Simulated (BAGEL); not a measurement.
# CH4N2Si (SMILES N#C[SiH2]N): B3LYP/6-311+G(d,p) (density fitting with qzvpp-jkfit)

Aim: the energy change on altering one bond length of CH4N2Si at B3LYP/6-311+G** (density fitting with qzvpp-jkfit), from 2 runs. 

The calculation is run with BAGEL 1.2.2.

## 1. The system as given

The species is CH4N2Si (8 atoms), meant as a singlet with charge 0. As SMILES, `N#C[SiH2]N`. Geometry: relaxed at GFN2-xTB. This is one conformer, not always the lowest.

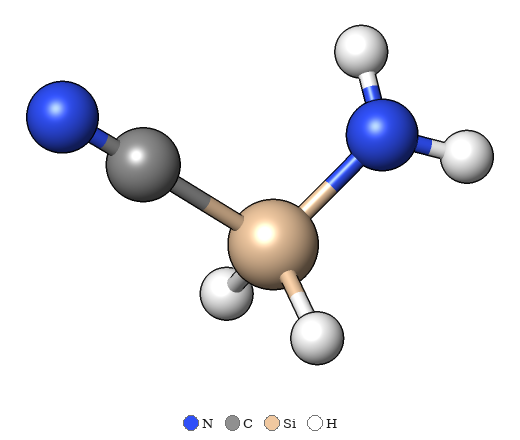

The structure, seen from a chosen angle (nitrogen blue, carbon grey, silicon light orange, hydrogen white).

## 2. A single-point energy at B3LYP/6-311+G(d,p) (density fitting with qzvpp-jkfit)

File input.json:

```json
{ "bagel": [

{
  "title": "molecule",
  "basis": "6-311+gss.json",
  "df_basis": "qzvpp-jkfit",
  "angstrom": "true",
  "geometry": [
    { "atom": "N", "xyz": [    1.673880,   -0.894910,    2.038860 ] },
    { "atom": "C", "xyz": [    1.098810,   -0.333010,    1.223480 ] },
    { "atom": "Si", "xyz": [    0.185790,    0.604160,   -0.110620 ] },
    { "atom": "N", "xyz": [   -1.059980,   -0.481240,   -0.575490 ] },
    { "atom": "H", "xyz": [    1.198110,    0.950600,   -1.119790 ] },
    { "atom": "H", "xyz": [   -0.450780,    1.781530,    0.472920 ] },
    { "atom": "H", "xyz": [   -1.794110,   -0.173190,   -1.191120 ] },
    { "atom": "H", "xyz": [   -0.851720,   -1.453950,   -0.738240 ] }
  ]
},
{
  "title": "ks",
  "xc_func": "b3lyp"
},
{
  "title": "print",
  "file": "orbitals.molden",
  "orbitals": "true"
}

]}
```

The basis set 6-311+G** is read from a file made from the Basis Set Exchange's data (not shown).

The run is started by

```sh
$ BAGEL_NUM_THREADS=1 BAGEL input.json > input.out
```

The program printed:

```text
* using 1 threads per process

  ===============================================================
  ===============================================================

  *** Geometry ***

  { "atom" : "N", "xyz" : [      3.163175,     -1.691135,      3.852887 ] },
  { "atom" : "C", "xyz" : [      2.076450,     -0.629298,      2.312042 ] },
  { "atom" : "Si", "xyz" : [      0.351092,      1.141697,     -0.209042 ] },
  { "atom" : "N", "xyz" : [     -2.003072,     -0.909412,     -1.087518 ] },
  { "atom" : "H", "xyz" : [      2.264100,      1.796374,     -2.116096 ] },
  { "atom" : "H", "xyz" : [     -0.851851,      3.366604,      0.893689 ] },
  { "atom" : "H", "xyz" : [     -3.390377,     -0.327282,     -2.250891 ] },
  { "atom" : "H", "xyz" : [     -1.609518,     -2.747567,     -1.395071 ] },

  Number of auxiliary basis functions:      429

  Since a DF basis is specified, we compute 2- and 3-index integrals:
    o Being stored without compression. Storage requirement is 0.049 GB

  Number of basis functions:      120
  Number of electrons      :       38

    * METHOD: MOLECULE                             0.20

  *** Kohn-Sham DFT ***

    * Removing 13622 points whose weight is below 1.00e-10
    * Grid points: 105626

  === Nuclear Repulsion ===
   141.0044350959

       - DIIS with orbital gradients will be used.

  === KS iteration (b3lyp / 6-311+gss.json) ===
      0       -349.57229408          0.26180170           0.40
      1       -304.04976388          0.17679388           0.43
      2       -348.02511528          0.22741749           0.40
      3       -419.39865551          0.15443233           0.39
      4       -415.77459617          0.13818471           0.45
      5       -430.32453831          0.11735374           0.40
      6       -430.18423908          0.11970433           0.40
      7       -398.01379449          0.17566663           0.44
      8       -426.05496289          0.10261039           0.40
      9       -421.91363277          0.11571872           0.40
     10       -438.75868888          0.04403692           0.40
     11       -438.97182523          0.03962891           0.41
     12       -439.58583570          0.00495847           0.40
     13       -439.59398359          0.00295739           0.39
     14       -439.59743610          0.00193134           0.40
     15       -439.59876995          0.00065498           0.43
     16       -439.59894531          0.00006029           0.41
     17       -439.59894629          0.00004468           0.40
     18       -439.59894663          0.00003175           0.40
     19       -439.59894702          0.00000332           0.40
     20       -439.59894702          0.00000133           0.40
     21       -439.59894702          0.00000014           0.40
     22       -439.59894702          0.00000003           0.40
     23       -439.59894702          0.00000003           0.40
     24       -439.59894702          0.00000001           0.43
    * SCF iteration converged.

    * Permanent dipole moment:
           (    0.858652,    -0.505809,     1.427486) a.u.

    * METHOD: KS                                  10.74

    * METHOD: PRINT                                0.03

  ===============================================================
```

Wall time 11 s (1 thread of Arm Neoverse V2, shared host); peak memory 0.57 GiB.

## 3. The distorted shape

File input.json:

```json
{ "bagel" : [

{
  "title" : "molecule",
  "basis" : "6-311+gss.json",
  "df_basis" : "qzvpp-jkfit",
  "angstrom" : true,
  "geometry" : [
    { "atom" : "N", "xyz" : [    1.522041,   -0.946873,    2.190226 ] },
    { "atom" : "C", "xyz" : [    0.946971,   -0.384973,    1.374846 ] },
    { "atom" : "Si", "xyz" : [    0.033951,    0.552197,    0.040746 ] },
    { "atom" : "N", "xyz" : [   -1.211819,   -0.533203,   -0.424124 ] },
    { "atom" : "H", "xyz" : [    1.198110,    0.950600,   -1.119790 ] },
    { "atom" : "H", "xyz" : [   -0.602619,    1.729567,    0.624286 ] },
    { "atom" : "H", "xyz" : [   -1.945949,   -0.225153,   -1.039754 ] },
    { "atom" : "H", "xyz" : [   -1.003559,   -1.505913,   -0.586874 ] }
  ]
},
{
  "title" : "ks",
  "xc_func" : "b3lyp"
},
{
  "title" : "print",
  "file" : "orbitals.molden",
  "orbitals" : true
}

]}
```

The basis set 6-311+G** is read from a file made from the Basis Set Exchange's data (not shown).

The run is started by

```sh
$ BAGEL_NUM_THREADS=1 BAGEL input.json > input.out
```

The program printed:

```text
* using 1 threads per process

  ===============================================================
  ===============================================================

  *** Geometry ***

  { "atom" : "N", "xyz" : [      2.876241,     -1.789331,      4.138927 ] },
  { "atom" : "C", "xyz" : [      1.789516,     -0.727494,      2.598082 ] },
  { "atom" : "Si", "xyz" : [      0.064158,      1.043501,      0.076999 ] },
  { "atom" : "N", "xyz" : [     -2.290006,     -1.007608,     -0.801478 ] },
  { "atom" : "H", "xyz" : [      2.264100,      1.796374,     -2.116096 ] },
  { "atom" : "H", "xyz" : [     -1.138785,      3.268408,      1.179730 ] },
  { "atom" : "H", "xyz" : [     -3.677311,     -0.425478,     -1.964850 ] },
  { "atom" : "H", "xyz" : [     -1.896452,     -2.845763,     -1.109031 ] },

  Number of auxiliary basis functions:      429

  Since a DF basis is specified, we compute 2- and 3-index integrals:
    o Being stored without compression. Storage requirement is 0.049 GB

  Number of basis functions:      120
  Number of electrons      :       38

    * METHOD: MOLECULE                             0.20

  *** Kohn-Sham DFT ***

    * Removing 13434 points whose weight is below 1.00e-10
    * Grid points: 105814

  === Nuclear Repulsion ===
   140.1231346545

       - DIIS with orbital gradients will be used.

  === KS iteration (b3lyp / 6-311+gss.json) ===
      0       -349.39648114          0.25999770           0.38
      1       -305.02506327          0.17711062           0.41
      2       -347.94893344          0.22483739           0.38
      3       -419.72353105          0.15337928           0.39
      4       -417.16913791          0.12787317           0.71
      5       -432.40226013          0.10754293           0.56
      6       -434.48797981          0.09671824           0.48
      7       -407.21985940          0.14527326           0.41
      8       -431.51341871          0.08440733           0.40
      9       -431.45886454          0.09474039           0.39
     10       -438.89253939          0.03957904           0.39
     11       -439.31630803          0.02624218           0.39
     12       -439.55423013          0.00769265           0.41
     13       -439.57355057          0.00576446           0.39
     14       -439.58592640          0.00245378           0.39
     15       -439.58822848          0.00056113           0.39
     16       -439.58839721          0.00008869           0.43
     17       -439.58839967          0.00005373           0.40
     18       -439.58840079          0.00000220           0.39
     19       -439.58840079          0.00000192           0.39
     20       -439.58840080          0.00000034           0.39
     21       -439.58840080          0.00000025           0.40
     22       -439.58840080          0.00000005           0.42
     23       -439.58840080          0.00000001           0.40
    * SCF iteration converged.

    * Permanent dipole moment:
           (    0.957775,    -0.451986,     1.335697) a.u.

    * METHOD: KS                                  10.68

    * METHOD: PRINT                                0.03

  ===============================================================
```

Wall time 11 s (1 thread of Arm Neoverse V2, shared host); peak memory 0.57 GiB.

## 4. What came out

At B3LYP/6-311+G** (density fitting with qzvpp-jkfit):

| quantity | value |
| --- | --- |
| first shape: total energy | -439.59895 Eh |
| first shape: dipole moment | 4.43 D |
| first shape: HOMO energy | -7.88 eV |
| first shape: LUMO energy | -1.18 eV |
| first shape: HOMO–LUMO gap | 6.70 eV |
| distorted shape: total energy | -439.58840 Eh |
| distorted shape: dipole moment | 4.33 D |
| distorted shape: HOMO energy | -7.89 eV |
| distorted shape: LUMO energy | -1.21 eV |
| distorted shape: HOMO–LUMO gap | 6.68 eV |
| energy change with the Si3–H5 bond stretched from 1.471 to 1.691 Å | 0.287 eV |

With the Si3–H5 bond stretched from 1.471 to 1.691 Å the energy rises by 0.29 eV (6.6 kcal/mol). The first shape isn't relaxed at this level, so the change isn't measured from a minimum.
